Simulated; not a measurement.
**Molecular dynamics of Ru18P (part 1 of 4)**

System: Ru18P (slab, 19 atoms in the cell).
Method: DFT PBEsol, scalar-relativistic, plane waves, PAW, PAW set soft_1, no spin polarisation.

The input holds or restrains some coordinates. It belongs to a series of runs on one base structure; here: dynamics from the start. Figures and captions count atoms from 1; the log counts them from 0 in places.

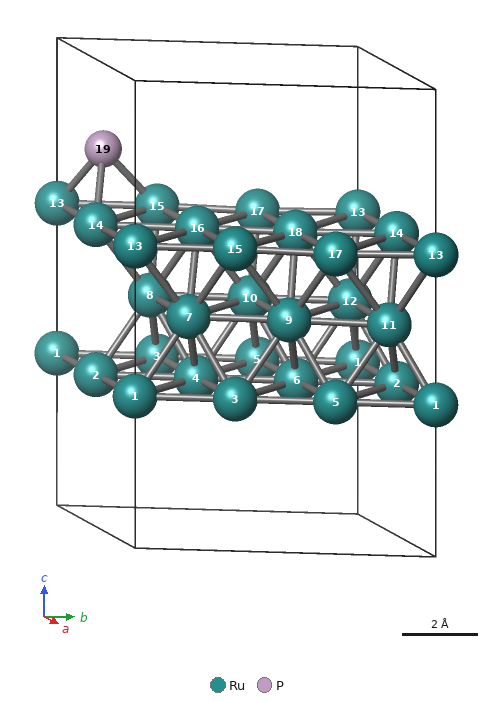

*The structure as given in the input (ball-and-stick view of the cell of the calculation, with the vacuum cut short, seen slightly off an axis; atoms are numbered from 1 in the order of the input). An atom can appear more than once, as a periodic image.*

**Input file**
```yaml
crystal:
  lattice:
    - [5.4, 0.0, 0.0]
    - [4.05, 7.014806, 0.0]
    - [0.0, 0.0, 15.2768]
  atoms:
    - { symbol: Ru, position: [0.0, 0.0, 0.0654587] }
    - { symbol: Ru, position: [0.5, 0.0, 0.0654587] }
    - { symbol: Ru, position: [0.0, 0.3333333, 0.0654587] }
    - { symbol: Ru, position: [0.5, 0.3333333, 0.0654587] }
    - { symbol: Ru, position: [0.0, 0.6666667, 0.0654587] }
    - { symbol: Ru, position: [0.5, 0.6666667, 0.0654587] }
    - { symbol: Ru, position: [-0.17077926, 0.22220485, 0.19875799] }
    - { symbol: Ru, position: [0.33443045, 0.22358412, 0.19910982] }
    - { symbol: Ru, position: [-0.1682903, 0.55668119, 0.19812976] }
    - { symbol: Ru, position: [0.33390554, 0.55539231, 0.19980874] }
    - { symbol: Ru, position: [-0.1648312, 0.88792671, 0.19496737] }
    - { symbol: Ru, position: [0.33250533, 0.88882881, 0.19950407] }
    - { symbol: Ru, position: [0.00132386, 0.0003811, 0.33519376] }
    - { symbol: Ru, position: [0.49579778, 0.0007047, 0.33473792] }
    - { symbol: Ru, position: [-0.00386838, 0.33411366, 0.33504069] }
    - { symbol: Ru, position: [0.49605737, 0.33854768, 0.33381182] }
    - { symbol: Ru, position: [-0.00045554, 0.66752083, 0.33137717] }
    - { symbol: Ru, position: [0.50413144, 0.66251633, 0.33244374] }
    - { symbol: P, position: [0.16862798, 0.11005739, 0.44741857] }
basis:
  ecutwfc: 420.0
kpoints:
  mp_grid: { grid: [2, 2, 1] }
hamiltonian:
  xc: pbesol
  pseudopotentials: { kind: paw, paw: { folder: soft_1 } }
scf:
  occupations: { method: fermi_dirac, width: 0.05 }
  lower_state_search: "off"
md:
  timestep: 2
  n_steps: 300
  ensemble: nvt_langevin
  temperature: 1200.0
  initial_velocities: maxwell_boltzmann
  seed: 478877
  friction: 0.005
  constraints: [{ sites: [0, 1, 2, 3, 4, 5] }]
```

Hardware: 4 threads of Intel Xeon (Sapphire Rapids), 32 GiB of memory available, shared host.

Run as:
```bash
dft run input.yaml --threads 4 --pin off --max-ram 10240MiB --backend cpu --events-out ev --progress --plain --runs-dir out
```

**What the program printed**
```
Warning: md: disabling space-group detection — thermal motion breaks the input geometry's symmetry, so no spatial operation reduces the k-mesh or symmetrises the density; time reversal is kept, so that k and −k are solved as one point where they differ and the mesh holds both, and exact exchange and, on two spinor components, a DFT+U term hold to it where the run has them: on two components no moment then forms, and a state that bears one, which a typed moment (crystal.atoms[].spin; refused beside efield: under a hybrid functional) reaches, can lie lower, under hf by electronvolts; crystal.symmetry.detect: false (a key that needs symmetry detection or time reversal refuses this as the deck is read) with time_reversal: false beside it drops time reversal too
Warning: [file] the record states the generating functional pbe (its physics header spells it `PBE`), which answers neither for hamiltonian.xc's functional nor for the pbesol family's — results may be inconsistent (PPs are generated against a specific XC)
Warning: [file] the record states the generating functional pbe (its physics header spells it `PBE`), which answers neither for hamiltonian.xc's functional nor for the pbesol family's — results may be inconsistent (PPs are generated against a specific XC)
Engine: dft, x86_64-unknown-linux-gnu
Pseudopotentials: kind: paw
Pseudopotential: Ru, paw, valence charge 16, recommended cutoff 420 eV (normal), [file]
Pseudopotential: P, paw, valence charge 5, recommended cutoff 420 eV (normal), [file]
Functional definition: PBEsol
  exchange = pbesol_x
  correlation = pbesol_c
Crystal: 19 atoms, lattice volume = 578.684 Å³
Basis set: ecut = 420 eV, 11257 PW (Γ), exchange–correlation on 80×120×216 points (8 copies of the dense FFT grid, shifted against one another)
Bands: 176, of which v1, the nominal top of the filled ones, is band 147 counted from 1 (146 counted from 0)
Symmetry: 1 space group operations
k-points: 4
Non-local potential: Ru, projectors of the file, l = 0: 3, l = 1: 2, l = 2: 2, l = 3: 1
Non-local potential: P, projectors of the file, l = 0: 2, l = 1: 2, l = 2: 1
PAW form: soft (Blöchl's): semilocal exchange-correlation on the pseudo side does not see the compensation charge
PAW frozen core: Ru, regenerated for the run's functional, and the local potential with it (the file was generated under x = pbe(κ = 0.804, μ = 0.2195149727645171), c = pbe(β = 0.06672455060314922))
PAW frozen core: P, regenerated for the run's functional, and the local potential with it (the file was generated under x = pbe(κ = 0.804, μ = 0.2195149727645171), c = pbe(β = 0.06672455060314922))
PAW one-centre angular grid: Ru, 590 points (default); XC on 64 Gauss nodes
PAW one-centre angular grid: P, 110 points (default); XC on 64 Gauss nodes
Initial density: superposition of atomic densities (neutral atoms: chi_scale 0, normalization atom)
Initial wavefunctions: pseudopotential atomic-orbital guess
Functional: x = pbesol(κ = 0.804, μ = 0.12345679012345678), c = pbesol(β = 0.046)
SCF iter   1: F=—  HF=-105440.440919 eV  |F-HF|=—  |Δ(HF+E_count)|=         —  Δρ=8.19e-2  dr2=4.86e1  ethr=3.10e-3  ⟨swp⟩=8.2  Hψ=2964  notcnv=0  defer=7
preconditioner: auto → LDOS  [metal: Δε(μ)=0.076 eV  Ē_g=5.049 eV  σ=0.050 eV  W_gap=0.34  n_scr=140 (ndim 8)  ℏωp=18.8 eV  f_vac=0.468  D(μ)=7.92/eV (n_scr^D=36)  β→1.0]
SCF iter   2: F=—  HF=-105448.737433 eV  |F-HF|=—  |Δ(HF+E_count)|=    8.30e0  Δρ=9.77e-2  dr2=8.50e1  ethr=3.10e-3  ⟨swp⟩=4.0  Hψ=1957  notcnv=0  defer=22
SCF iter   3: F=—  HF=-105426.963232 eV  |F-HF|=—  |Δ(HF+E_count)|=    2.18e1  Δρ=1.64e-2  dr2=2.03e0  ethr=3.10e-3  ⟨swp⟩=3.0  Hψ=1888  notcnv=0  defer=15
SCF iter   4: F=—  HF=-105426.500078 eV  |F-HF|=—  |Δ(HF+E_count)|=   4.63e-1  Δρ=4.79e-3  dr2=2.49e-1  ethr=6.94e-4  ⟨swp⟩=3.2  Hψ=1796  notcnv=0  defer=16
SCF iter   5: F=—  HF=-105426.478276 eV  |F-HF|=—  |Δ(HF+E_count)|=   2.18e-2  Δρ=1.39e-3  dr2=2.15e-2  ethr=8.51e-5  ⟨swp⟩=2.0  Hψ=1001  notcnv=0  defer=16
SCF iter   6: F=—  HF=-105426.479258 eV  |F-HF|=—  |Δ(HF+E_count)|=   9.82e-4  Δρ=4.90e-4  dr2=1.81e-3  ethr=7.35e-6  ⟨swp⟩=2.5  Hψ=970  notcnv=0  defer=16
SCF iter   7: F=—  HF=-105426.479662 eV  |F-HF|=—  |Δ(HF+E_count)|=   4.05e-4  Δρ=2.78e-4  dr2=1.03e-3  ethr=6.19e-7  ⟨swp⟩=2.5  Hψ=1153  notcnv=0  defer=16
SCF iter   8: F=—  HF=-105426.479652 eV  |F-HF|=—  |Δ(HF+E_count)|=   1.02e-5  Δρ=7.69e-5  dr2=6.94e-5  ethr=3.53e-7  ⟨swp⟩=2.0  Hψ=855  notcnv=0  defer=16
SCF iter   9: F=—  HF=-105426.479680 eV  |F-HF|=—  |Δ(HF+E_count)|=   2.76e-5  Δρ=3.99e-5  dr2=2.73e-5  ethr=2.37e-8  ⟨swp⟩=2.0  Hψ=992  notcnv=0  defer=16
SCF iter  10: F=—  HF=-105426.479680 eV  |F-HF|=—  |Δ(HF+E_count)|=   1.87e-8  Δρ=1.40e-5  dr2=3.29e-6  ethr=9.32e-9  ⟨swp⟩=1.8  Hψ=889  notcnv=0  defer=16
SCF iter  11: F=—  HF=-105426.480748 eV  |F-HF|=—  |Δ(HF+E_count)|=   1.07e-3  Δρ=7.84e-6  dr2=9.46e-7  ethr=1.12e-9  ⟨swp⟩=2.2  Hψ=1005  notcnv=0  defer=16
SCF iter  12: F=—  HF=-105426.480748 eV  |F-HF|=—  |Δ(HF+E_count)|=   7.98e-8  Δρ=3.91e-6  dr2=1.80e-7  ethr=3.23e-10  ⟨swp⟩=2.5  Hψ=1011  notcnv=0  defer=16
SCF iter  13: F=—  HF=-105426.480748 eV  |F-HF|=—  |Δ(HF+E_count)|=   8.79e-9  Δρ=1.19e-6  dr2=1.98e-8  ethr=6.14e-11  ⟨swp⟩=2.2  Hψ=960  notcnv=0  defer=16
SCF iter  14: F=-105426.480748 eV  HF=-105426.480748 eV  |F-HF|=2.24e-9  |Δ(HF+E_count)|=   1.54e-9  Δρ=6.22e-7  dr2=5.11e-9  ethr=6.48e-12  ⟨swp⟩=5.0  Hψ=2359  notcnv=0
SCF 1 converged in 14 iterations: F = -105426.480748 eV  dr2 = 5.11e-9
  greatest PAW one-centre occupation: 1.000 electrons in one spin orbital (limit 2), on the Ru atom at site 9 (counted from 0), in its partial waves of l = 0
md step     0: t =     0.00 fs  T =  1200.0 K  F+E_penalty+E_count = -105426.48074828 eV  E_kin = 2.016456 eV  (14 SCF iters)
Initial density: handed on by an earlier stage of this run
Initial wavefunctions: those handed on with the density
iter 1 solved again at ethr=4.12e-6 eV; its pass at ethr=3.10e-3 eV (dr2=1.21e-2 eV) is discarded
SCF iter   1: F=—  HF=-105426.468283 eV  |F-HF|=—  |Δ(HF+E_count)|=         —  Δρ=1.21e-3  dr2=9.86e-3  ethr=4.12e-6  ⟨swp⟩=3.5  Hψ=3833  notcnv=0
preconditioner: auto → LDOS  [metal: Δε(μ)=0.099 eV  Ē_g=4.552 eV  σ=0.050 eV  W_gap=0.45  n_scr=140 (ndim 8)  ℏωp=18.8 eV  f_vac=0.474  D(μ)=8.81/eV (n_scr^D=44)  β→1.0]
SCF iter   2: F=—  HF=-105426.467771 eV  |F-HF|=—  |Δ(HF+E_count)|=   5.13e-4  Δρ=8.89e-4  dr2=1.10e-2  ethr=3.36e-6  ⟨swp⟩=2.0  Hψ=1217  notcnv=0
SCF iter   3: F=—  HF=-105426.466758 eV  |F-HF|=—  |Δ(HF+E_count)|=   1.01e-3  Δρ=2.93e-4  dr2=1.24e-3  ethr=3.36e-6  ⟨swp⟩=2.0  Hψ=996  notcnv=0
SCF iter   4: F=—  HF=-105426.466652 eV  |F-HF|=—  |Δ(HF+E_count)|=   1.06e-4  Δρ=8.01e-5  dr2=6.66e-5  ethr=4.25e-7  ⟨swp⟩=2.0  Hψ=1003  notcnv=0
SCF iter   5: F=—  HF=-105426.466669 eV  |F-HF|=—  |Δ(HF+E_count)|=   1.72e-5  Δρ=2.69e-5  dr2=9.07e-6  ethr=2.27e-8  ⟨swp⟩=2.0  Hψ=940  notcnv=0
SCF iter   6: F=—  HF=-105426.467728 eV  |F-HF|=—  |Δ(HF+E_count)|=   1.06e-3  Δρ=9.35e-6  dr2=6.16e-7  ethr=3.10e-9  ⟨swp⟩=2.5  Hψ=1122  notcnv=0
SCF iter   7: F=—  HF=-105426.467729 eV  |F-HF|=—  |Δ(HF+E_count)|=   5.18e-8  Δρ=4.12e-6  dr2=2.43e-7  ethr=2.10e-10  ⟨swp⟩=2.8  Hψ=1267  notcnv=0
SCF iter   8: F=—  HF=-105426.467729 eV  |F-HF|=—  |Δ(HF+E_count)|=   1.87e-8  Δρ=1.77e-6  dr2=4.54e-8  ethr=8.28e-11  ⟨swp⟩=2.0  Hψ=809  notcnv=0
SCF iter   9: F=-105426.467729 eV  HF=-105426.467729 eV  |F-HF|=1.37e-9  |Δ(HF+E_count)|=   5.37e-9  Δρ=6.60e-7  dr2=3.76e-9  ethr=6.48e-12  ⟨swp⟩=5.0  Hψ=2320  notcnv=0
SCF 2 converged in 9 iterations: F = -105426.467729 eV  dr2 = 3.76e-9
md step     1: t =     2.00 fs  T =  1227.7 K  F+E_penalty+E_count = -105426.46772857 eV  E_kin = 2.063074 eV  (9 SCF iters)
[... from here on the SCF iterations and repeated set-up lines of each step are left out, up to the last step ...]
md step     2: t =     4.00 fs  T =  1261.6 K  F+E_penalty+E_count = -105426.42744189 eV  E_kin = 2.119988 eV  (9 SCF iters)
md step     3: t =     6.00 fs  T =  1258.5 K  F+E_penalty+E_count = -105426.35993880 eV  E_kin = 2.114820 eV  (9 SCF iters)
md step     4: t =     8.00 fs  T =  1149.2 K  F+E_penalty+E_count = -105426.26963574 eV  E_kin = 1.931127 eV  (8 SCF iters)
md step     5: t =    10.00 fs  T =  1134.6 K  F+E_penalty+E_count = -105426.16074728 eV  E_kin = 1.906519 eV  (6 SCF iters)
md step     6: t =    12.00 fs  T =  1203.5 K  F+E_penalty+E_count = -105426.03092168 eV  E_kin = 2.022306 eV  (6 SCF iters)
md step     7: t =    14.00 fs  T =  1111.3 K  F+E_penalty+E_count = -105425.88347045 eV  E_kin = 1.867441 eV  (6 SCF iters)
md step     8: t =    16.00 fs  T =  1055.0 K  F+E_penalty+E_count = -105425.72745266 eV  E_kin = 1.772808 eV  (6 SCF iters)
md step     9: t =    18.00 fs  T =   953.0 K  F+E_penalty+E_count = -105425.56846354 eV  E_kin = 1.601323 eV  (6 SCF iters)
md step    10: t =    20.00 fs  T =   736.0 K  F+E_penalty+E_count = -105425.41916993 eV  E_kin = 1.236676 eV  (8 SCF iters)
md step    11: t =    22.00 fs  T =   673.4 K  F+E_penalty+E_count = -105425.28505326 eV  E_kin = 1.131576 eV  (6 SCF iters)
md step    12: t =    24.00 fs  T =   595.6 K  F+E_penalty+E_count = -105425.16210939 eV  E_kin = 1.000886 eV  (6 SCF iters)
md step    13: t =    26.00 fs  T =   522.4 K  F+E_penalty+E_count = -105425.04819721 eV  E_kin = 0.877902 eV  (6 SCF iters)
md step    14: t =    28.00 fs  T =   550.9 K  F+E_penalty+E_count = -105424.94333601 eV  E_kin = 0.925642 eV  (6 SCF iters)
md step    15: t =    30.00 fs  T =   528.6 K  F+E_penalty+E_count = -105424.84762001 eV  E_kin = 0.888313 eV  (5 SCF iters)
md step    16: t =    32.00 fs  T =   518.0 K  F+E_penalty+E_count = -105424.76513825 eV  E_kin = 0.870359 eV  (5 SCF iters)
md step    17: t =    34.00 fs  T =   483.9 K  F+E_penalty+E_count = -105424.70567861 eV  E_kin = 0.813129 eV  (6 SCF iters)
md step    18: t =    36.00 fs  T =   467.5 K  F+E_penalty+E_count = -105424.66956818 eV  E_kin = 0.785643 eV  (5 SCF iters)
md step    19: t =    38.00 fs  T =   510.6 K  F+E_penalty+E_count = -105424.65082765 eV  E_kin = 0.858000 eV  (5 SCF iters)
md step    20: t =    40.00 fs  T =   541.6 K  F+E_penalty+E_count = -105424.64422968 eV  E_kin = 0.910048 eV  (8 SCF iters)
md step    21: t =    42.00 fs  T =   573.8 K  F+E_penalty+E_count = -105424.64573279 eV  E_kin = 0.964257 eV  (5 SCF iters)
md step    22: t =    44.00 fs  T =   598.7 K  F+E_penalty+E_count = -105424.65796037 eV  E_kin = 1.006025 eV  (5 SCF iters)
md step    23: t =    46.00 fs  T =   695.0 K  F+E_penalty+E_count = -105424.68059239 eV  E_kin = 1.167842 eV  (6 SCF iters)
md step    24: t =    48.00 fs  T =   742.4 K  F+E_penalty+E_count = -105424.70345712 eV  E_kin = 1.247449 eV  (6 SCF iters)
md step    25: t =    50.00 fs  T =   803.9 K  F+E_penalty+E_count = -105424.72192062 eV  E_kin = 1.350871 eV  (5 SCF iters)
md step    26: t =    52.00 fs  T =   787.6 K  F+E_penalty+E_count = -105424.73076469 eV  E_kin = 1.323421 eV  (6 SCF iters)
md step    27: t =    54.00 fs  T =   787.4 K  F+E_penalty+E_count = -105424.73374899 eV  E_kin = 1.323117 eV  (5 SCF iters)
md step    28: t =    56.00 fs  T =   834.5 K  F+E_penalty+E_count = -105424.73354896 eV  E_kin = 1.402223 eV  (5 SCF iters)
md step    29: t =    58.00 fs  T =   790.7 K  F+E_penalty+E_count = -105424.72599284 eV  E_kin = 1.328739 eV  (6 SCF iters)
md step    30: t =    60.00 fs  T =   820.2 K  F+E_penalty+E_count = -105424.71469103 eV  E_kin = 1.378218 eV  (8 SCF iters)
md step    31: t =    62.00 fs  T =   802.1 K  F+E_penalty+E_count = -105424.70074829 eV  E_kin = 1.347793 eV  (6 SCF iters)
md step    32: t =    64.00 fs  T =   802.6 K  F+E_penalty+E_count = -105424.68245603 eV  E_kin = 1.348631 eV  (6 SCF iters)
md step    33: t =    66.00 fs  T =   813.4 K  F+E_penalty+E_count = -105424.65995659 eV  E_kin = 1.366885 eV  (6 SCF iters)
md step    34: t =    68.00 fs  T =   776.2 K  F+E_penalty+E_count = -105424.63241209 eV  E_kin = 1.304383 eV  (6 SCF iters)
md step    35: t =    70.00 fs  T =   758.1 K  F+E_penalty+E_count = -105424.59666329 eV  E_kin = 1.273841 eV  (5 SCF iters)
md step    36: t =    72.00 fs  T =   727.8 K  F+E_penalty+E_count = -105424.55745661 eV  E_kin = 1.222978 eV  (5 SCF iters)
md step    37: t =    74.00 fs  T =   690.6 K  F+E_penalty+E_count = -105424.52596106 eV  E_kin = 1.160540 eV  (5 SCF iters)
md step    38: t =    76.00 fs  T =   689.2 K  F+E_penalty+E_count = -105424.50300351 eV  E_kin = 1.158112 eV  (5 SCF iters)
md step    39: t =    78.00 fs  T =   594.0 K  F+E_penalty+E_count = -105424.48084495 eV  E_kin = 0.998102 eV  (5 SCF iters)
md step    40: t =    80.00 fs  T =   634.3 K  F+E_penalty+E_count = -105424.46450772 eV  E_kin = 1.065799 eV  (8 SCF iters)
md step    41: t =    82.00 fs  T =   656.8 K  F+E_penalty+E_count = -105424.45119769 eV  E_kin = 1.103625 eV  (5 SCF iters)
md step    42: t =    84.00 fs  T =   637.9 K  F+E_penalty+E_count = -105424.43606014 eV  E_kin = 1.071909 eV  (5 SCF iters)
md step    43: t =    86.00 fs  T =   628.0 K  F+E_penalty+E_count = -105424.42526968 eV  E_kin = 1.055234 eV  (5 SCF iters)
md step    44: t =    88.00 fs  T =   624.9 K  F+E_penalty+E_count = -105424.42480816 eV  E_kin = 1.050142 eV  (6 SCF iters)
md step    45: t =    90.00 fs  T =   650.9 K  F+E_penalty+E_count = -105424.43377214 eV  E_kin = 1.093782 eV  (5 SCF iters)
md step    46: t =    92.00 fs  T =   647.8 K  F+E_penalty+E_count = -105424.45244029 eV  E_kin = 1.088620 eV  (5 SCF iters)
md step    47: t =    94.00 fs  T =   695.2 K  F+E_penalty+E_count = -105424.48592306 eV  E_kin = 1.168275 eV  (6 SCF iters)
md step    48: t =    96.00 fs  T =   784.7 K  F+E_penalty+E_count = -105424.54023890 eV  E_kin = 1.318531 eV  (5 SCF iters)
md step    49: t =    98.00 fs  T =   896.0 K  F+E_penalty+E_count = -105424.62120995 eV  E_kin = 1.505666 eV  (6 SCF iters)
md step    50: t =   100.00 fs  T =   980.5 K  F+E_penalty+E_count = -105424.71962612 eV  E_kin = 1.647612 eV  (8 SCF iters)
md step    51: t =   102.00 fs  T =  1046.0 K  F+E_penalty+E_count = -105424.82250140 eV  E_kin = 1.757646 eV  (5 SCF iters)
md step    52: t =   104.00 fs  T =  1036.6 K  F+E_penalty+E_count = -105424.93041851 eV  E_kin = 1.741889 eV  (6 SCF iters)
md step    53: t =   106.00 fs  T =  1127.1 K  F+E_penalty+E_count = -105425.04306682 eV  E_kin = 1.894035 eV  (5 SCF iters)
md step    54: t =   108.00 fs  T =  1123.8 K  F+E_penalty+E_count = -105425.15536383 eV  E_kin = 1.888455 eV  (5 SCF iters)
```

Cost: the PBEsol dynamics run behind this (19 atoms in its input) took 20 min of wall time on 4 threads of Intel Xeon Platinum 8488C (Sapphire Rapids). The machine was shared, so the time is rough. The program was a development build.
